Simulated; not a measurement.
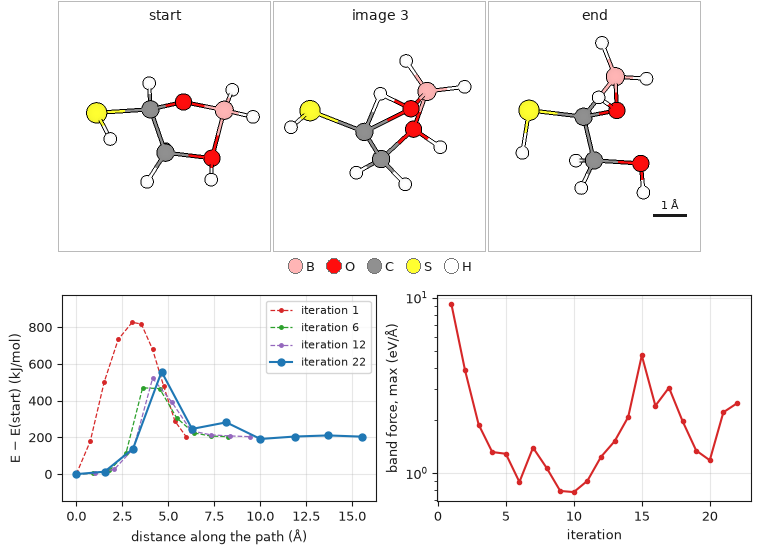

A search for the minimum-energy path of C$_{2}$H$_{7}$BO$_{2}$S by the nudged elastic band. Images are numbered from 0 (start) to 9 (end). The plot follows the band through its iterations. A ball-and-stick model, seen from a free direction.

All numbers below come from UKS CAM-B3LYP-D4/STO-3G. Set-up: 8 movable images; no climbing image; force threshold 0.05 eV/Å; iteration limit 22; starting path through a guess of the saddle point.

**Did the band converge, and can the barrier be trusted?**

The result isn't final. The band hadn't converged when the run stopped after 22 iterations. The largest component of the band force went from 9.2 to 2.5 eV/Å. The barrier read from it is provisional, though the highest image hardly moved in the last two iterations. The first iteration put the highest image at 826.7 kJ/mol. The highest point, image 3, lies 557.4 kJ/mol above the start and 353.2 kJ/mol above the end; the end is at +204.2 kJ/mol relative to the start. The profile has 3 maxima (images 3, 5, 8) with a dip at image 4 (+246.1 kJ/mol), which on an unconverged band is provisional.

Limits of the set-up: STO-3G is a minimal basis, so the numbers are rough.

The CAM-B3LYP-D4/STO-3G path search behind this (13 atoms in its input) lasted 14 min of wall time on one thread of Arm Neoverse V2. The command was `dft run input.yaml --threads 1 --pin off --max-ram 2048MiB --backend cpu --events-out ev --progress --plain --runs-dir out`. The host was shared, so the time is rough. The program was a development build.
